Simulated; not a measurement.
```xyz
4

C     0.1266   -0.0632    0.8989
Cl    0.0893    0.2583   -2.0794
O     0.8717   -0.4727    1.7279
Si   -1.1531    0.6045   -0.1742
```

Geometry: B3LYP-D3(BJ)/def2-SVPD.

Computed with an electronic-structure code, isolated molecule in a Gaussian basis; Kohn-Sham density functional theory, functional PBE0.

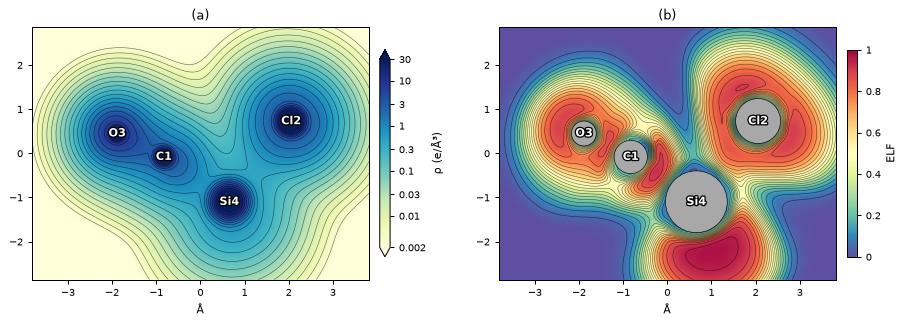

CClOSi (SMILES [O-]C#[Si]Cl) (charge −1). (a) electron density; (b) electron localisation function on the molecular plane. Grey discs cover the atomic cores in the ELF map.

**Interpret the plot.**

- The section cuts through C, Cl, O and Si sites.
- C–O (1.19 Å): ρ is about 3.5 e/Å³ halfway; the ELF peaks at about 0.85 between the atoms: a multiple bond.
- C–Si (1.80 Å): the density is about 0.91 e/Å³ at the midpoint; the ELF peaks at about 0.90 between the atoms: a covalent bond.
- Si–Cl (2.30 Å): ρ at the midpoint is about 0.55 e/Å³, with its minimum of 0.42 e/Å³ about 0.8 Å from Si; the ELF peaks at about 0.85 between the atoms: a polar covalent bond.
- The ELF also peaks beside Si4, Cl2 and O3, away from the bonds: lone-pair regions.

Timing: the run behind this (4 atoms in its input) needed 11 s of wall time on one thread of Intel Xeon at 2.5 GHz (Skylake/Cascade Lake). Launch command: `dft run input.yaml --threads 1 --pin off --max-ram 2610MiB --events-out events.jsonl --progress --plain --runs-dir runs`. The host was shared, and the program was a development build.
